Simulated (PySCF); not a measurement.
```xyz
6
charge 0, multiplicity 1
Al   -0.6172   -0.5503    0.2196
N    -0.6949    0.9084   -0.7734
H    -0.3334   -1.9278   -0.5079
H    -0.8369   -0.3955    1.7802
H    -0.5714    0.9338   -1.7727
H    -0.8678    1.8357   -0.4201
```

Describe the molecule in this file.

Formula AlH4N. The point group is C2v. All atoms lie on one plane. Coordination: 1 Al trigonal planar; 1 N trigonal planar.

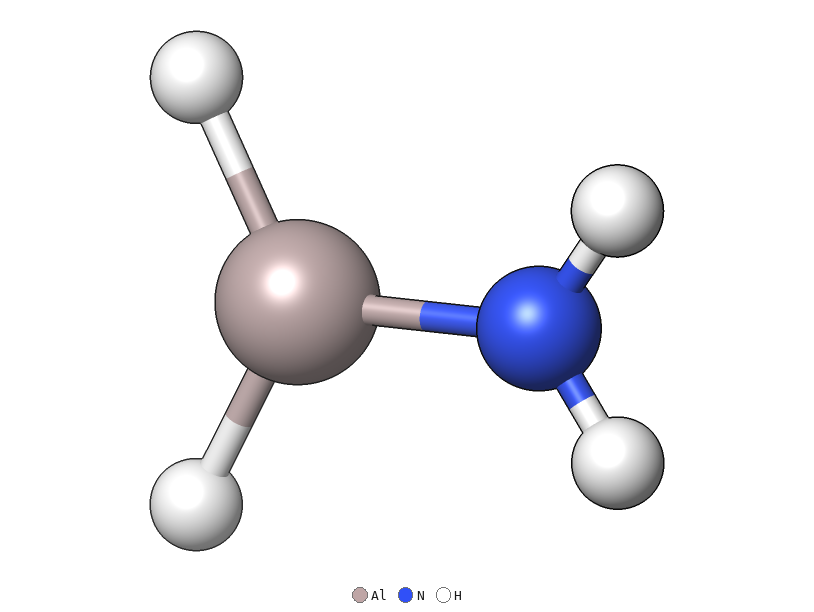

Figure made from data computed with PySCF.

Run time: the MP2/def2-QZVPP run behind this (6 atoms in its input) took 1.7 s on 4 threads of Arm Neoverse V1. The host was shared, so the time is rough.
